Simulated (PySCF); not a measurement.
# CH4BBrO (SMILES COBBr): levels of theory compared

Aim: a comparison of 4 runs (HF/3-21G, B3LYP/6-31G*, r2SCAN/def2-SVP, TPSS/6-311G**) of CH4BBrO. 

The results are computed with PySCF 2.14.0.

1 further run of the same task is left out (it didn't finish).

## 1. The molecule

CH4BBrO: 8 atoms, total charge 0, spin state singlet. SMILES: `COBBr`. The coordinates come from a PBE0-D4/def2-TZVP relaxation. This is one conformer, not always the lowest.

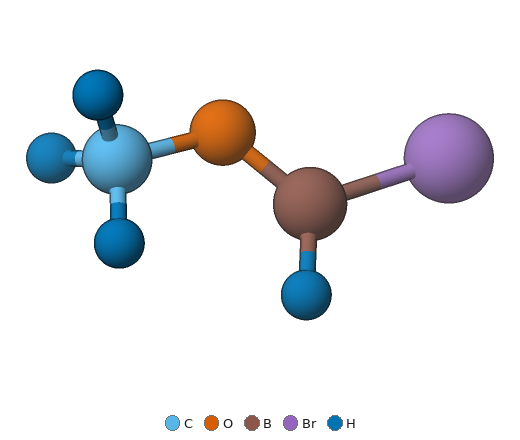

Viewed from a chosen angle; carbon blue, oxygen orange, boron brown, bromine purple, hydrogen blue.

## 2. Energy and forces at HF/3-21G (run 1)

File run.py:

```python
# COBBr
import pyscf.grad
from pyscf import gto

mol = gto.M(
    atom='''
C    0.352600   1.071600   0.178500
O    0.235400  -0.080800  -0.638600
B   -0.362800  -1.189000  -0.208600
Br  -0.463000  -2.687400  -1.403500
H   -0.149400   1.902500  -0.319000
H   -0.093300   0.909400   1.162700
H    1.410900   1.311100   0.290400
H   -0.838500  -1.294500   0.882200
''',
    charge=0,
    basis='3-21g',
    verbose=3,
    spin=0,
    max_memory=1860,
)

mf = mol.RHF()
mf.conv_tol = 1e-10
mf.kernel()
if not mf.converged:
    mf = mf.newton().run(mf.mo_coeff, mf.mo_occ)

e_tot = mf.e_tot
print(f'total energy: {e_tot:.8f} hartree')
grad = mf.Gradients().kernel()
mf.analyze()
```

The run is started by

```
OMP_NUM_THREADS=1 python run.py
```

Output:

```text
converged SCF energy = -2699.08445140534
[... 10 lines left out ...]
MO #1   energy= -486.750667475194  occ= 2
[... 6 lines left out ...]
MO #8   energy= -9.75585115173757  occ= 2
[... 6 lines left out ...]
MO #15  energy= -3.06057682505093  occ= 2
[... 6 lines left out ...]
MO #22  energy= -0.667917908444877 occ= 2
[... 6 lines left out ...]
MO #29  energy= -0.394576125539352 occ= 2
[... 6 lines left out ...]
MO #36  energy= 0.377789177138898  occ= 0
[... 6 lines left out ...]
MO #43  energy= 0.901135985719802  occ= 0
[... 6 lines left out ...]
MO #50  energy= 1.28731114755613   occ= 0
[... 6 lines left out ...]
MO #57  energy= 3.42401634873729   occ= 0
[... 9 lines left out ...]
Dipole moment(X, Y, Z, Debye):  0.16108,  2.97394,  2.46427
```

It took 3.9 s on 1 thread of Intel Xeon at 2.50GHz (Skylake/Cascade Lake), shared host; peak memory 0.13 GiB.

## 3. Energy and gradient at B3LYP/6-31G(d) (spherical functions) (run 2)

File calc.py:

```python
from pyscf import gto, dft

mol = gto.M(
    atom=[
    ('C', (0.352600, 1.071600, 0.178500)),
    ('O', (0.235400, -0.080800, -0.638600)),
    ('B', (-0.362800, -1.189000, -0.208600)),
    ('Br', (-0.463000, -2.687400, -1.403500)),
    ('H', (-0.149400, 1.902500, -0.319000)),
    ('H', (-0.093300, 0.909400, 1.162700)),
    ('H', (1.410900, 1.311100, 0.290400)),
    ('H', (-0.838500, -1.294500, 0.882200)),
],
    spin=0,
    max_memory=1860,
    verbose=3,
    charge=0,
    basis='6-31g*',
)

mf = dft.RKS(mol)
mf.xc = 'b3lyp'
mf.grids.level = 5
mf.conv_tol = 1e-10
mf.kernel()
if not mf.converged:
    mf = mf.newton().run(mf.mo_coeff, mf.mo_occ)

e_tot = mf.e_tot
print('E = %.10f Eh' % e_tot)
grad = mf.nuc_grad_method().kernel()
dip = mf.dip_moment()
pop, q = mf.mulliken_pop()
```

The run is started by

```
OMP_NUM_THREADS=1 python calc.py
```

Output:

```text
converged SCF energy = -2714.53389854108
[... 9 lines left out ...]
Dipole moment(X, Y, Z, Debye):  0.30970,  2.58316,  1.71424
[... 91 lines left out ...]
charge of    7H =     -0.02084
```

Run time: 47 s. Hardware: 1 thread of Intel Xeon at 2.50GHz (Skylake/Cascade Lake), shared host; peak memory 0.8 GiB.

Run 3 isn't shown in full; the table further down has it.

## 4. Energy and forces at TPSS/6-311G(d,p) (run 4)

File calc.py:

```python
import pyscf.grad
from pyscf import gto, dft

molecule = gto.M(
    atom=[
    ('C', (0.352600, 1.071600, 0.178500)),
    ('O', (0.235400, -0.080800, -0.638600)),
    ('B', (-0.362800, -1.189000, -0.208600)),
    ('Br', (-0.463000, -2.687400, -1.403500)),
    ('H', (-0.149400, 1.902500, -0.319000)),
    ('H', (-0.093300, 0.909400, 1.162700)),
    ('H', (1.410900, 1.311100, 0.290400)),
    ('H', (-0.838500, -1.294500, 0.882200)),
],
    spin=0,
    basis='6-311g**',
    charge=0,
    max_memory=1860,
    verbose=4,
)

mf = dft.RKS(molecule)
mf.xc = 'tpss'
mf.conv_tol = 1e-10
mf.grids.level = 5
mf.kernel()
if not mf.converged:
    mf = mf.newton().run(mf.mo_coeff, mf.mo_occ)

e_final = mf.e_tot
print(f'total energy: {e_final:.8f} hartree')
grad = mf.Gradients().kernel()
mf.analyze()
```

The run is started by

```
OMP_NUM_THREADS=1 python calc.py
```

Output:

```text
PySCF version 2.14.0

[... 82 lines left out ...]
total energy: -2714.74506668 hartree
[... 30 lines left out ...]
MO #10  energy= -6.30271592926768  occ= 2
[... 15 lines left out ...]
MO #26  energy= -0.317004414497733 occ= 2
[... 15 lines left out ...]
MO #42  energy= 0.291193872666871  occ= 0
[... 15 lines left out ...]
MO #58  energy= 0.765308565779377  occ= 0
[... 15 lines left out ...]
MO #74  energy= 1.58927099512251   occ= 0
[... 15 lines left out ...]
MO #90  energy= 2.44732776927574   occ= 0
[... 15 lines left out ...]
MO #106 energy= 4.2524155980343    occ= 0
[... 15 lines left out ...]
MO #122 energy= 1020.71275809503   occ= 0
[... 133 lines left out ...]
Dipole moment(X, Y, Z, Debye):  0.33797,  2.56610,  1.62664
```

It took 100 s on 1 thread of Intel Xeon at 2.50GHz (Skylake/Cascade Lake), shared host; peak memory 1.3 GiB.

## 5. All runs side by side

```csv
run,level,integration grid,energy (Eh),dipole moment (D),HOMO energy (eV),LUMO energy (eV),wall time
1,HF/3-21G,–,-2699.084451,3.87,-10.74,3.70,3.9 s
2,B3LYP/6-31G* (spherical functions),5,-2714.533899,3.12,-7.72,-0.27,47 s
3,r2SCAN/def2-SVP,5,-2714.304785,2.99,-7.00,-0.91,72 s
4,TPSS/6-311G**,5,-2714.745067,3.06,-6.90,-1.13,100 s
```

## 6. Outcome

| quantity | value |
| --- | --- |
| run 4: total energy | -2714.74507 Eh |
| run 4: dipole moment | 3.06 D |
| run 4: HOMO energy | -6.90 eV |
| run 4: LUMO energy | -1.13 eV |
| run 4: HOMO–LUMO gap | 5.77 eV |
| run 4: largest force on an atom | 0.687 eV/Å |

What this shows: The dipole moment (its size) runs from 2.99 D (r2SCAN/def2-SVP) to 3.87 D (HF/3-21G). The two ends differ in method and basis. The HOMO–LUMO gap runs from 5.77 eV (TPSS/6-311G**) to 14.44 eV (HF/3-21G). Totals of different functionals can't be ranked against each other. All runs together took 3.7 min, the longest 100 s.
